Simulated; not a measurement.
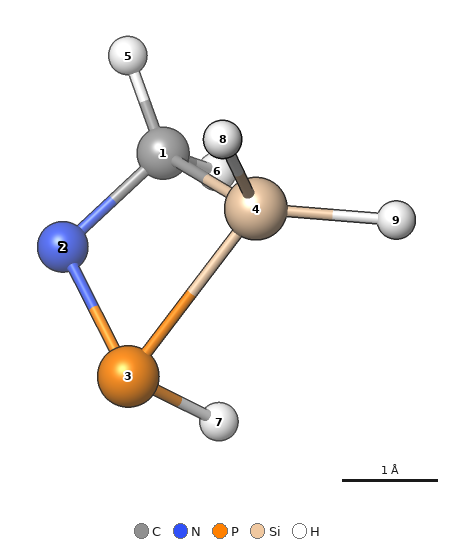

Fig. 1: The starting structure (ball-and-stick view, seen at a tilt; atoms are numbered from 1 in the order of the input). Bond lengths as drawn: C–H 1.09 to 1.10 Å, C–N 1.47 Å, C–Si 1.90 Å, H–P 1.45 Å, H–Si 1.49 Å, N–P 1.74 Å and P–Si 2.26 Å.

Geometry relaxation, with input and output: CH5NPSi (part 1 of 2)

The run: geometry relaxation of CH5NPSi, multiplicity 2. Method and program: r2SCAN/def2-SVP, UKS.

Figures and captions count atoms from 1; the log counts them from 0 in places.

**The program's output**
```
The last accepted step is kept in runs//last_step.txt (removed where the run ends without a failure and the disk answers)
Functional definition: r2SCAN
  name "r2SCAN"
  parameter k0 = 0.174
  parameter k1 = 0.065
  parameter a1 = 4.9479
  exchange = r2scan_x(k0 = k0, k1 = k1, a1 = a1)
  correlation = r2scan_c
1023 factors; their error is unknown
mean field evaluation 1: about -19748.5054 eV, gradient 4.7e1 eV
mean field evaluation 2: about -19613.7460 eV, gradient 1.3e2 eV
mean field evaluation 4: about -19760.3068 eV, gradient 1.8e1 eV
mean field evaluation 8: about -19762.1108 eV, gradient 1.9e-1 eV
mean field evaluation 16: about -19762.0531 eV, gradient 3.0e-3 eV
mean field -19762.05312081 eV, -726.2420569889 hartree, gradient 7.5e-5 eV, S^2 0.756856; 2 other end points of the search recorded, 0 dependent functions left out
the calculation of the forces begins
reference -19762.05313106 eV, -726.2420573656 hartree; 24, 23 occupied and 65, 66 virtual orbitals, 1023 factors
relax step   1: F+E_penalty+E_count = -19762.05312081 eV  Δ(F+E_penalty+E_count) = +0.000e0 eV  max|allowed force component| = 8.860e-1 eV/Å  Δτ_max = 0.0000 Å  (55 SCF iters, accepted)
these checks for a lower state are left out or cut short: starts, cluster_reference, orbital_swaps, neighbouring_geometries, increment
1023 factors; their error is unknown
mean field evaluation 32: about -19762.1982 eV, gradient 2.6e-1 eV
mean field -19762.14157067 eV, -726.2453074614 hartree, gradient 2.2e-5 eV, S^2 0.757226; 0 other end points of the search recorded, 0 dependent functions left out
the calculation of the forces begins
reference -19762.14158089 eV, -726.2453078371 hartree; 24, 23 occupied and 65, 66 virtual orbitals, 1023 factors
relax step   2: F+E_penalty+E_count = -19762.14157067 eV  Δ(F+E_penalty+E_count) = -8.845e-2 eV  max|allowed force component| = 5.393e-1 eV/Å  Δτ_max = 0.1372 Å  (42 SCF iters, accepted)
these checks for a lower state are left out or cut short: starts, cluster_reference, orbital_swaps, neighbouring_geometries, increment
1023 factors; their error is unknown
mean field -19762.16335380 eV, -726.2461079769 hartree, gradient 2.7e-5 eV, S^2 0.757515; 0 other end points of the search recorded, 0 dependent functions left out
the calculation of the forces begins
reference -19762.16336395 eV, -726.2461083499 hartree; 24, 23 occupied and 65, 66 virtual orbitals, 1023 factors
relax step   3: F+E_penalty+E_count = -19762.16335380 eV  Δ(F+E_penalty+E_count) = -2.178e-2 eV  max|allowed force component| = 4.377e-1 eV/Å  Δτ_max = 0.1466 Å  (40 SCF iters, accepted)
these checks for a lower state are left out or cut short: starts, cluster_reference, orbital_swaps, neighbouring_geometries, increment
1023 factors; their error is unknown
mean field -19762.18006325 eV, -726.2467220379 hartree, gradient 2.1e-5 eV, S^2 0.757367; 0 other end points of the search recorded, 0 dependent functions left out
the calculation of the forces begins
reference -19762.18007339 eV, -726.2467224104 hartree; 24, 23 occupied and 65, 66 virtual orbitals, 1023 factors
relax step   4: F+E_penalty+E_count = -19762.18006325 eV  Δ(F+E_penalty+E_count) = -1.671e-2 eV  max|allowed force component| = 2.171e-1 eV/Å  Δτ_max = 0.0315 Å  (37 SCF iters, accepted)
these checks for a lower state are left out or cut short: starts, cluster_reference, orbital_swaps, neighbouring_geometries, increment
1023 factors; their error is unknown
mean field -19762.18745669 eV, -726.2469937415 hartree, gradient 1.5e-5 eV, S^2 0.757334; 0 other end points of the search recorded, 0 dependent functions left out
the calculation of the forces begins
reference -19762.18746680 eV, -726.2469941133 hartree; 24, 23 occupied and 65, 66 virtual orbitals, 1023 factors
relax step   5: F+E_penalty+E_count = -19762.18745669 eV  Δ(F+E_penalty+E_count) = -7.393e-3 eV  max|allowed force component| = 1.479e-1 eV/Å  Δτ_max = 0.0317 Å  (38 SCF iters, accepted)
these checks for a lower state are left out or cut short: starts, cluster_reference, orbital_swaps, neighbouring_geometries, increment
1023 factors; their error is unknown
mean field evaluation 64: about -19762.2442 eV, gradient 1.6e-2 eV
mean field -19762.18353881 eV, -726.2468497623 hartree, gradient 7.8e-6 eV, S^2 0.757409; 0 other end points of the search recorded, 0 dependent functions left out
the calculation of the forces begins
reference -19762.18354893 eV, -726.2468501340 hartree; 24, 23 occupied and 65, 66 virtual orbitals, 1023 factors
relax step   6: F+E_penalty+E_count = -19762.18353881 eV  Δ(F+E_penalty+E_count) = +3.918e-3 eV  max|allowed force component| = 2.029e-1 eV/Å  Δτ_max = 0.0408 Å  (39 SCF iters, rejected (line search))
these checks for a lower state are left out or cut short: starts, cluster_reference, orbital_swaps, neighbouring_geometries, increment
1023 factors; their error is unknown
mean field -19762.18949734 eV, -726.2470687340 hartree, gradient 2.5e-5 eV, S^2 0.757374; 0 other end points of the search recorded, 0 dependent functions left out
the calculation of the forces begins
reference -19762.18950745 eV, -726.2470691056 hartree; 24, 23 occupied and 65, 66 virtual orbitals, 1023 factors
relax step   7: F+E_penalty+E_count = -19762.18949734 eV  Δ(F+E_penalty+E_count) = -2.041e-3 eV  max|allowed force component| = 8.158e-2 eV/Å  Δτ_max = 0.0199 Å  (38 SCF iters, accepted)
these checks for a lower state are left out or cut short: starts, cluster_reference, orbital_swaps, neighbouring_geometries, increment
1023 factors; their error is unknown
mean field -19762.18875362 eV, -726.2470414029 hartree, gradient 1.2e-5 eV, S^2 0.757396; 0 other end points of the search recorded, 0 dependent functions left out
the calculation of the forces begins
reference -19762.18876375 eV, -726.2470417751 hartree; 24, 23 occupied and 65, 66 virtual orbitals, 1023 factors
relax step   8: F+E_penalty+E_count = -19762.18875362 eV  Δ(F+E_penalty+E_count) = +7.437e-4 eV  max|allowed force component| = 1.350e-1 eV/Å  Δτ_max = 0.0304 Å  (38 SCF iters, rejected (line search))
these checks for a lower state are left out or cut short: starts, cluster_reference, orbital_swaps, neighbouring_geometries, increment
1023 factors; their error is unknown
mean field -19762.19017346 eV, -726.2470935812 hartree, gradient 2.0e-5 eV, S^2 0.757399; 0 other end points of the search recorded, 0 dependent functions left out
the calculation of the forces begins
reference -19762.19018358 eV, -726.2470939530 hartree; 24, 23 occupied and 65, 66 virtual orbitals, 1023 factors
relax step   9: F+E_penalty+E_count = -19762.19017346 eV  Δ(F+E_penalty+E_count) = -6.761e-4 eV  max|allowed force component| = 1.031e-2 eV/Å  Δτ_max = 0.0147 Å  (38 SCF iters, accepted)
these checks for a lower state are left out or cut short: starts, cluster_reference, orbital_swaps, neighbouring_geometries, increment
1023 factors; their error is unknown
mean field evaluation 96: about -19762.1902 eV, gradient 1.4e-5 eV
mean field -19762.19018958 eV, -726.2470941735 hartree, gradient 1.4e-5 eV, S^2 0.757406; 0 other end points of the search recorded, 0 dependent functions left out
the calculation of the forces begins
reference -19762.19019970 eV, -726.2470945454 hartree; 24, 23 occupied and 65, 66 virtual orbitals, 1023 factors
relax step  10: F+E_penalty+E_count = -19762.19018958 eV  Δ(F+E_penalty+E_count) = -1.612e-5 eV  max|allowed force component| = 1.012e-2 eV/Å  Δτ_max = 0.0041 Å  (32 SCF iters, accepted)
these checks for a lower state are left out or cut short: starts, cluster_reference, orbital_swaps, neighbouring_geometries, increment
1023 factors; their error is unknown
mean field -19762.19020546 eV, -726.2470947572 hartree, gradient 1.4e-5 eV, S^2 0.757404; 0 other end points of the search recorded, 0 dependent functions left out
the calculation of the forces begins
reference -19762.19021558 eV, -726.2470951291 hartree; 24, 23 occupied and 65, 66 virtual orbitals, 1023 factors
relax step  11: F+E_penalty+E_count = -19762.19020546 eV  Δ(F+E_penalty+E_count) = -1.588e-5 eV  max|allowed force component| = 1.168e-3 eV/Å  Δτ_max = 0.0026 Å  (30 SCF iters, accepted)
```

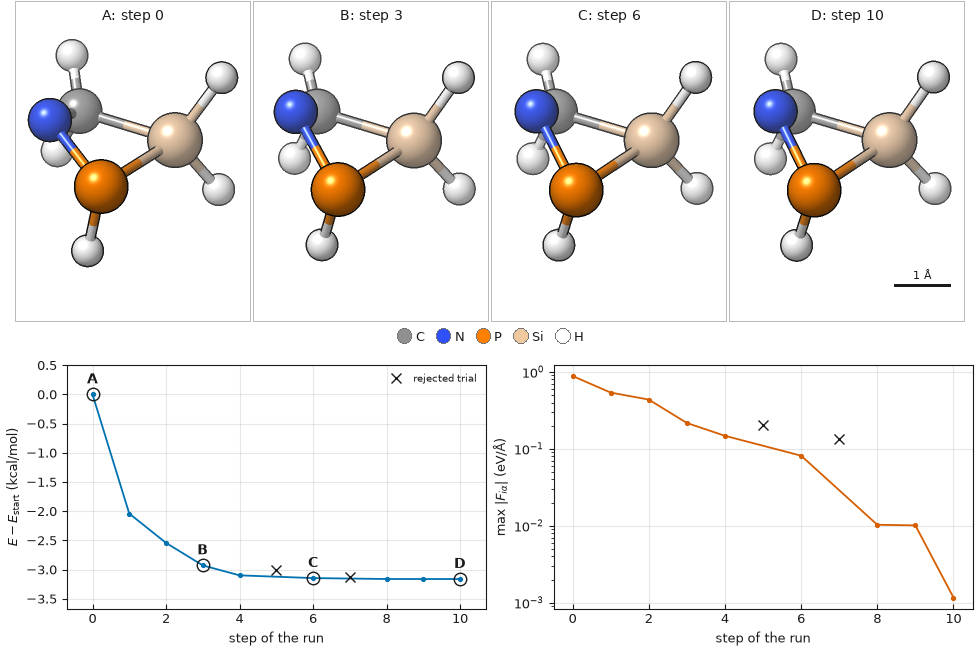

Fig. 2: Frames of the relaxation (ball-and-stick view, seen at a tilt) above the curves, on which the letters mark them (the first geometry is step 0 here and step 1 in the log).

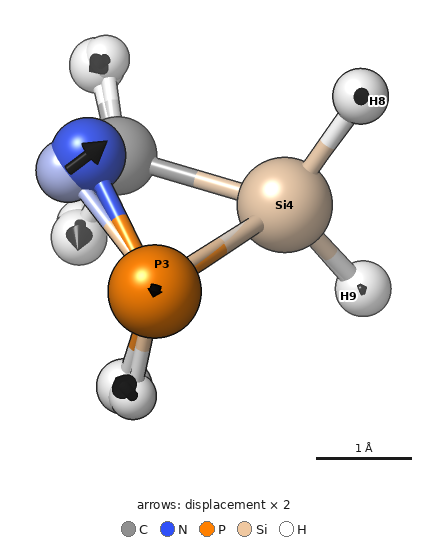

Fig. 3: Start (faint) and end (solid) with the displacements as black arrows, magnified 2 times (ball-and-stick view, seen at a tilt). The two geometries are laid on each other by the best rigid fit. N2 moves most after the best rigid fit: 0.27 Å. By element the largest moves are N 0.27 Å, H 0.24 Å, P 0.07 Å, C 0.02 Å, Si 0.02 Å. Distances before and after: N2–P3 1.737 → 1.768 Å, C1–N2 1.466 → 1.436 Å, P3–Si4 2.263 → 2.287 Å, C1–Si4 1.900 → 1.918 Å. Among the angles that change: N2–C1–Si4 91.6° → 84.9°, N2–P3–Si4 73.5° → 67.4°, Si4–C1–H5 118.7° → 123.4°. After 10 geometry steps the energy has fallen by 3.16 kcal/mol. The largest force component goes from 0.89 to 0.0012 eV/Å. The line search rejected the trial steps at points 5, 7 (counted from 0) and went back. (Atoms are counted from 1 in the order of the input.)

```
1023 factors; their error is unknown
mean field -19762.19020546 eV, -726.2470947572 hartree, gradient 1.5e-5 eV, S^2 0.757404; 1 other end points of the search recorded, 0 dependent functions left out
the calculation of the forces begins
reference -19762.19021558 eV, -726.2470951291 hartree; 24, 23 occupied and 65, 66 virtual orbitals, 1023 factors
Total energy: -19762.19021558 eV, -726.2470951291 hartree
Atom 0 at    -0.517282     0.752759    -0.261444 Å, force     0.000212     0.000904     0.000511 eV/Å
Atom 1 at     0.572337     0.851177     0.667932 Å, force     0.000509    -0.000566    -0.001040 eV/Å
Atom 2 at     0.932872    -0.753465     1.317438 Å, force    -0.000157     0.000719     0.000001 eV/Å
Atom 3 at     0.399585    -0.804148    -0.906404 Å, force    -0.000785     0.000629     0.001167 eV/Å
Atom 4 at    -0.674221     1.659746    -0.868065 Å, force     0.000156     0.000097    -0.000479 eV/Å
Atom 5 at    -1.482532     0.396561     0.165142 Å, force    -0.000436    -0.000712    -0.000325 eV/Å
Atom 6 at    -0.422019    -1.244156     1.537602 Å, force     0.000729    -0.000860     0.000076 eV/Å
Atom 7 at     1.549614    -0.470728    -1.785889 Å, force    -0.000115    -0.000397     0.000886 eV/Å
Atom 8 at    -0.401654    -1.939446    -1.472412 Å, force    -0.000113     0.000187    -0.000798 eV/Å
Dipole moment:    -0.348118    -0.206388    -0.289699 e Å
```

Time and hardware: the run behind this (9 atoms in its input) took 2.1 min on one thread of Arm Neoverse V1. Command: `dft run run.yaml --threads 1 --pin off --max-ram 3480MiB --events-out events.jsonl --progress --plain --runs-dir runs`. The host was shared with other jobs. The program was a development build.
